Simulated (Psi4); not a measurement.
# Single-point calculation of CH₅FOSn

System: CH₅FOSn, SMILES [CH3][SnH]([OH])[F].
Method: B2PLYP/def2-SVP, RKS, core potentials def2 (Psi4 1.11).

The geometry comes from this level: PBE0-D4/def2-TZVP.

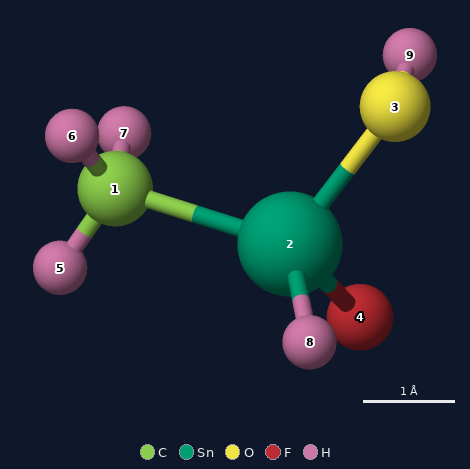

**Figure 1.** The structure as given in the input (ball-and-stick view, seen at a tilt; atoms are numbered from 1 in the order of the input). Sticks mark near contacts. Bond lengths as drawn: C–H 1.09 Å, C–Sn 2.12 Å, F–Sn 1.93 Å, H–O 0.96 Å, H–Sn 1.70 Å and O–Sn 1.95 Å.

**The input (ch5fosn.dat)**
```
memory 1.6 GB

molecule m {
  0 1
  C     -0.348000     1.320900    -0.172600
  Sn    -0.271200    -0.757400     0.237600
  O      1.527400    -1.346400     0.725000
  F     -0.613200    -1.596000    -1.464600
  H     -1.361700     1.603400    -0.455800
  H     -0.043600     1.885400     0.708500
  H      0.329800     1.539100    -0.997600
  H     -1.308700    -1.477000     1.371800
  H      2.177700    -1.218400     0.030600
  symmetry c1
}

set globals {
  puream               true
  scf_type             df
  num_frozen_docc      7
  dft_radial_points    75
  dft_spherical_points 302
}

e_tot, wfn = energy('b2plyp/def2-SVP', return_wfn=True)
print_variables()
```

Launched with:
```bash
psi4 -i ch5fosn.dat -o ch5fosn.out -n 1
```

**Output**
```
Psi4 1.11 release

   => Loading Basis Set <=

    Name: DEF2-SVP
    Role: ORBITAL
    Keyword: BASIS

    !!!  WARNING: ECP capability is in beta. Please check occupations closely.  !!!

         ---------------------------------------------------------
                                   SCF
                              RKS Reference
                        1 Threads,   1525 MiB Core
         ---------------------------------------------------------

  ==> Geometry <==

    Molecular point group: c1
    Full point group: C1

    Geometry (in Angstrom), charge = 0, multiplicity = 1:

       Center              X                  Y                   Z               Mass
    ------------   -----------------  -----------------  -----------------  -----------------
         C           -0.207709593488     2.044834262505    -0.235713864689    12.000000000000
         SN          -0.130909593488    -0.033465737495     0.174486135311   119.902201630000
         O            1.667690406512    -0.622465737495     0.661886135311    15.994914619570
         F           -0.472909593488    -0.872065737495    -1.527713864689    18.998403162730
         H           -1.221409593488     2.327334262505    -0.518913864689     1.007825032230
         H            0.096690406512     2.609334262505     0.645386135311     1.007825032230
         H            0.470090406512     2.263034262505    -1.060713864689     1.007825032230
         H           -1.168409593488    -0.753065737495     1.308686135311     1.007825032230
         H            2.317990406512    -0.494465737495    -0.032513864689     1.007825032230

  Running in c1 symmetry.

  Rotational constants: A =      0.15005  B =      0.13721  C =      0.09293 [cm^-1]
  Rotational constants: A =   4498.53003  B =   4113.31676  C =   2785.90529 [MHz]
  Nuclear repulsion =  217.047786034856898

  Charge       = 0
  Multiplicity = 1
  Electrons    = 50
  Nalpha       = 25
  Nbeta        = 25

  ==> Algorithm <==

  SCF Algorithm Type is DF.
  DIIS enabled.
  MOM disabled.
  Fractional occupation disabled.
  Guess Type is SAD.
  Energy threshold   = 1.00e-06
  Density threshold  = 1.00e-06
  Integral threshold = 1.00e-12

  ==> Primary Basis <==

  Basis Set: DEF2-SVP
    Blend: DEF2-SVP
    Number of shells: 43
    Number of basis functions: 93
    Number of Cartesian functions: 98
    Spherical Harmonics?: true
    Max angular momentum: 2

  Core potential: DEF2-SVP
    Number of shells: 4
    Number of ECP primitives: 18
    Number of ECP core electrons: 28
    Max angular momentum: 3

  ==> DFT Potential <==

   => LibXC <=

    Version 7.1.2

   => Composite Functional: B2PLYP <=

    B2PLYP Double Hybrid Exchange-Correlation Functional

    Deriv               =              1
    GGA                 =           TRUE
    Meta                =          FALSE

    Exchange Hybrid     =           TRUE
    MP2 Hybrid          =           TRUE

   => Exchange Functionals <=

    0.4700     XC_GGA_X_B88

   => Exact (HF) Exchange <=

    0.5300               HF

   => Correlation Functionals <=

    0.7300     XC_GGA_C_LYP

   => MP2 Correlation <=

    0.2700       MP2

   => LibXC Density Thresholds  <==

    XC_GGA_C_LYP:  1.00E-14
    XC_GGA_X_B88:  1.00E-15

   => Molecular Quadrature <=

    Radial Scheme          =       TREUTLER
    Pruning Scheme         =           NONE
    Nuclear Scheme         =       TREUTLER

    Blocking Scheme        =         OCTREE
    BS radius alpha        =              1
    Pruning alpha          =              1
    Radial Points          =             75
    Spherical Points       =            302
    Total Points           =         194768
    Total Blocks           =           1523
    Max Points             =            256
    Max Functions          =             92
    Weights Tolerance      =       1.00E-15

   => Loading Basis Set <=

    Name: (DEF2-SVP AUX)
    Role: JKFIT
    Keyword: DF_BASIS_SCF

  ==> Integral Setup <==

  DFHelper Memory: AOs need 0.038 GiB; user supplied 0.741 GiB.
  SCF_SUBTYPE=INCORE selected. In-core MEM_DF algorithm will be used.
  Using in-core AOs.

  ==> MemDFJK: Density-Fitted J/K Matrices <==

    J tasked:                   Yes
    K tasked:                   Yes
    wK tasked:                   No
    Memory [MiB]:               758
    Algorithm:                 Core
    Schwarz Cutoff:           1E-12
    Mask sparsity (%):       1.6881
    Fitting Condition:        1E-10

   => Auxiliary Basis Set <=

  Basis Set: (DEF2-SVP AUX)
    Blend: DEF2-UNIVERSAL-JKFIT
    Number of shells: 151
    Number of basis functions: 537
    Number of Cartesian functions: 684
    Spherical Harmonics?: true
    Max angular momentum: 5

  Cached 100.0% of DFT collocation blocks in 0.377 [GiB].

  Minimum eigenvalue in the overlap matrix is 1.3408327157E-02.
  Reciprocal condition number of the overlap matrix is 2.5778472353E-03.
    Using symmetric orthogonalization.

  ==> Pre-Iterations <==

  SCF Guess: Superposition of Atomic Densities via on-the-fly atomic UHF (no occupation information).

   -------------------------
    Irrep   Nso     Nmo
   -------------------------
     A         93      93
   -------------------------
    Total      93      93
   -------------------------

  ==> Iterations <==

                           Total Energy        Delta E     RMS |[F,P]|

   @DF-RKS iter SAD:  -427.47858296359169   -4.27479e+02   0.00000e+00
   @DF-RKS iter   1:  -429.34878333752141   -1.87020e+00   9.17838e-03 ADIIS/DIIS
   @DF-RKS iter   2:  -429.32196515080705    2.68182e-02   9.86113e-03 ADIIS/DIIS
   @DF-RKS iter   3:  -429.65775978872335   -3.35795e-01   1.10100e-03 ADIIS/DIIS
   @DF-RKS iter   4:  -429.66196538307941   -4.20559e-03   3.34054e-04 ADIIS/DIIS
   @DF-RKS iter   5:  -429.66241938863772   -4.54006e-04   8.15719e-05 DIIS
   @DF-RKS iter   6:  -429.66244342787786   -2.40392e-05   2.75464e-05 DIIS
   @DF-RKS iter   7:  -429.66244615266316   -2.72479e-06   8.29832e-06 DIIS
   @DF-RKS iter   8:  -429.66244646917187   -3.16509e-07   1.07678e-06 DIIS
   @DF-RKS iter   9:  -429.66244648018704   -1.10152e-08   2.59018e-07 DIIS
  Energy and wave function converged.

  ==> Post-Iterations <==

   Electrons on quadrature grid:
      Ntotal   =   50.0000852425 ; deviation = 8.524e-05

    Orbital Energies [Eh]
    ---------------------

    Doubly Occupied:

       1A    -25.286072     2A    -19.713093     3A    -10.644212
       4A     -5.443634     5A     -3.724275     6A     -3.722546
       7A     -3.720330     8A     -1.263673     9A     -1.192700
      10A     -1.176295    11A     -1.173762    12A     -1.172487
      13A     -1.155791    14A     -1.067642    15A     -0.808264
      16A     -0.597545    17A     -0.519665    18A     -0.498001
      19A     -0.492758    20A     -0.460384    21A     -0.458443
      22A     -0.437931    23A     -0.399980    24A     -0.386827
      25A     -0.355409

    Virtual:

      26A      0.044742    27A      0.059391    28A      0.069997
      29A      0.115558    30A      0.156266    31A      0.165119
      32A      0.176626    33A      0.179628    34A      0.243027
      35A      0.306628    36A      0.335811    37A      0.348091
      38A      0.400673    39A      0.442868    40A      0.504505
      41A      0.532898    42A      0.606755    43A      0.623135
      44A      0.663421    45A      0.732938    46A      0.737623
      47A      0.759166    48A      0.767598    49A      0.780923
      50A      0.823196    51A      0.941128    52A      1.134465
      53A      1.137544    54A      1.202491    55A      1.298477
      56A      1.330221    57A      1.350051    58A      1.409936
      59A      1.453382    60A      1.509109    61A      1.572103
      62A      1.616099    63A      1.630151    64A      1.655771
      65A      1.779360    66A      1.828548    67A      1.838790
      68A      1.858212    69A      1.873716    70A      1.994961
      71A      2.067768    72A      2.072795    73A      2.299354
      74A      2.376398    75A      2.540195    76A      2.541826
      77A      2.817062    78A      2.835585    79A      2.927195
      80A      3.034450    81A      3.036817    82A      3.136305
      83A      3.137286    84A      3.295121    85A      3.298879
      86A      3.316603    87A      3.327170    88A      3.415357
      89A      3.885990    90A     15.278570    91A     15.531035
      92A     15.715750    93A     52.057339

    Final Occupation by Irrep:
              A
    DOCC [    25 ]
    NA   [    25 ]
    NB   [    25 ]

  @DF-RKS Final Energy:  -429.66244648018704

   => Energetics <=

    Nuclear Repulsion Energy =            217.0477860348568981
    One-Electron Energy =               -1106.4586281605065778
    Two-Electron Energy =                 481.1008326909695256
    DFT Exchange-Correlation Energy =     -21.3524370455069104
    Empirical Dispersion Energy =           0.0000000000000000
    VV10 Nonlocal Energy =                  0.0000000000000000
    Total Energy =                       -429.6624464801870431

Computation Completed

Properties will be evaluated at   0.000000,   0.000000,   0.000000 [a0]

Properties computed using the SCF density matrix

 Multipole Moments:

 ------------------------------------------------------------------------------------
     Multipole            Electronic (a.u.)      Nuclear  (a.u.)        Total (a.u.)
 ------------------------------------------------------------------------------------

 L = 1.  Multiply by 2.5417464519 to convert [e a0] to [Debye]
 Dipole X            :        -10.4047056           10.3066047           -0.0981009
 Dipole Y            :         -7.6562238            8.7997235            1.1434997
 Dipole Z            :         11.0783429          -10.7487494            0.3295934
 Magnitude           :                                                    1.1940884

 ------------------------------------------------------------------------------------

	total time  =          7 seconds =       0.12 minutes

   => Loading Basis Set <=

    Name: (DEF2-SVP AUX)
    Role: RIFIT
    Keyword: DF_BASIS_MP2

	 --------------------------------------------------------
	                          DF-MP2
	      2nd-Order Density-Fitted Moller-Plesset Theory
	              RMP2 Wavefunction,   1 Threads

	 --------------------------------------------------------

   => Auxiliary Basis Set <=

  Basis Set: (DEF2-SVP AUX)
    Blend: DEF2-SVP-RI
    Number of shells: 108
    Number of basis functions: 328
    Number of Cartesian functions: 385
    Spherical Harmonics?: true
    Max angular momentum: 4

	 --------------------------------------------------------
	                 NBF =    93, NAUX =   328
	 --------------------------------------------------------
	   CLASS    FOCC     OCC    AOCC    AVIR     VIR    FVIR
	   PAIRS       7      25      18      68      68       0
	 --------------------------------------------------------

	-----------------------------------------------------------
	 ==================> DF-MP2 Energies <====================
	-----------------------------------------------------------
	 Reference Energy          =    -429.6624464801870431 [Eh]
	 Singles Energy            =      -0.0000000000000000 [Eh]
	 Same-Spin Energy          =      -0.2003133803066189 [Eh]
	 Opposite-Spin Energy      =      -0.5794925943865944 [Eh]
	 Correlation Energy        =      -0.7798059746932133 [Eh]
	 Total Energy              =    -430.4422524548802471 [Eh]
	-----------------------------------------------------------
	 ================> DF-SCS-MP2 Energies <==================
	-----------------------------------------------------------
	 SCS Same-Spin Scale       =       0.3333333333333333 [-]
	 SCS Opposite-Spin Scale   =       1.2000000000000000 [-]
	 SCS Same-Spin Energy      =      -0.0667711267688730 [Eh]
	 SCS Opposite-Spin Energy  =      -0.6953911132639132 [Eh]
	 SCS Correlation Energy    =      -0.7621622400327862 [Eh]
	 SCS Total Energy          =    -430.4246087202198510 [Eh]
	-----------------------------------------------------------

    B2PLYP Energy Summary
    ---------------------
    DFT Reference Energy                  =  -429.6624464801870431
    Scaled MP2 Correlation                =    -0.2105476131671676
    @Final double-hybrid DFT total energy =  -429.8729940933542366

	total time  =          0 seconds =       0.00 minutes

  Variable Map:
  ----------------------------------------------------------------------------
  "B2PLYP DOUBLE-HYBRID CORRECTION ENERGY" =>      -0.210547613167
  "B2PLYP TOTAL ENERGY"                    =>    -429.872994093354
  "CURRENT ENERGY"                         =>    -429.872994093354
  "CURRENT REFERENCE ENERGY"               =>    -429.662446480187
  "DD SOLVATION ENERGY"                    =>       0.000000000000
  "DFT FUNCTIONAL TOTAL ENERGY"            =>    -429.662446480187
  "DFT TOTAL ENERGY"                       =>    -429.872994093354
  "DFT VV10 ENERGY"                        =>       0.000000000000
  "DFT XC ENERGY"                          =>     -21.352437045507
  "DOUBLE-HYBRID CORRECTION ENERGY"        =>      -0.210547613167
  "GRID ELECTRONS ALPHA"                   =>      25.000042621235
  "GRID ELECTRONS BETA"                    =>      25.000042621235
  "GRID ELECTRONS TOTAL"                   =>      50.000085242470
  "NUCLEAR REPULSION ENERGY"               =>     217.047786034857
  "ONE-ELECTRON ENERGY"                    =>   -1106.458628160507
  "PCM POLARIZATION ENERGY"                =>       0.000000000000
  "PE ENERGY"                              =>       0.000000000000
  "SCF ITERATION ENERGY"                   =>    -429.662446480187
  "SCF ITERATIONS"                         =>       9.000000000000
  "SCF TOTAL ENERGY"                       =>    -429.662446480187
  "TWO-ELECTRON ENERGY"                    =>     481.100832690970
  "XC GRID RADIAL POINTS"                  =>      75.000000000000
  "XC GRID SPHERICAL POINTS"               =>     302.000000000000
  "XC GRID TOTAL POINTS"                   =>  194768.000000000000

  Array Variable Map:
  ----------------------------------------------------------------------------
  "CURRENT DIPOLE"                         =>      -0.098100899858 ... 0.329593434699 1 by 3
  "SCF DIPOLE"                             =>      -0.098100899858 ... 0.329593434699 1 by 3
  "SCF TOTAL ENERGIES"                     =>    -427.478582963592 ... -429.662446480187 1 by 10

    Psi4 run time: 0:00:07.21
```

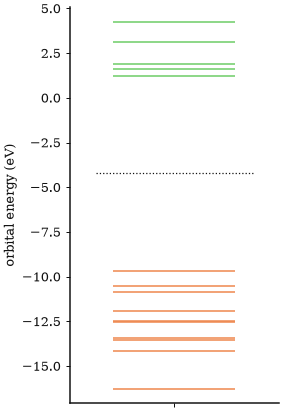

**Figure 2.** Orbital energies near the frontier; the dotted line parts filled from empty levels, and levels within 0.02 eV of each other stand side by side. Highest filled −9.67 eV, lowest empty 1.22 eV, 10.89 eV apart.

**Summary**

```tsv
quantity	value
outcome	converged
total energy	−429.872994 hartree
SCF energy	−429.662446 hartree
basis functions	93
HOMO	−9.67 eV
LUMO	1.22 eV
hardware	1 thread of Intel Xeon @ 2.50GHz (Skylake/Cascade Lake), 16 GiB of memory available, shared host
wall time	8.7 s
peak memory	0.63 GiB
```
